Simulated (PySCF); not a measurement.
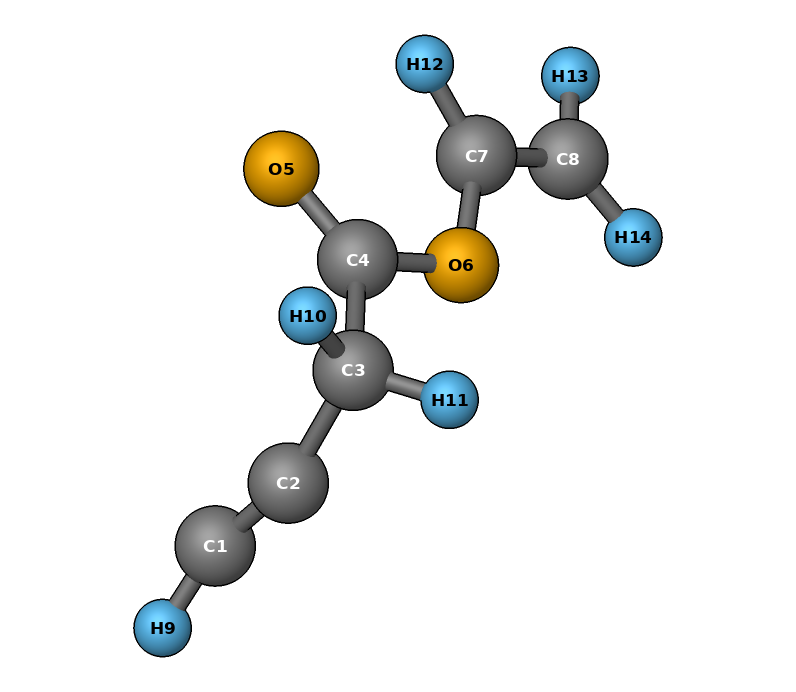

Geometry: a frame of a GFN2-xTB molecular-dynamics simulation, not a minimum. Level of theory: GIAO PBE0/pcSseg-1 NMR shielding, non-relativistic, gas phase (PySCF 2.14.0). Principal shieldings σ11 ≤ σ22 ≤ σ33, span Ω = σ33 − σ11, skew κ = 3(σiso − σ22)/Ω.

### Which O atom has the most anisotropic shielding?

O5, with a span of 612 ppm.

Give the shielding tensors of the O atoms.

```json
{"atom": "O5", "σ11": "−352.5", "σ22": "−272.4", "σ33": "259.5", "σiso": "−121.8", "Ω": "612.0", "κ": "0.74"}
{"atom": "O6", "σ11": "−86.9", "σ22": "83.8", "σ33": "178.5", "σiso": "58.5", "Ω": "265.3", "κ": "−0.29"}
```

Shieldings and span in ppm.

Run time: the PBE0/pcSseg-1 NMR shielding run behind this (14 atoms in its input) needed 33 s of wall time on one thread of Arm Neoverse N1, with a peak memory of 0.78 GiB. The host was shared with other jobs.
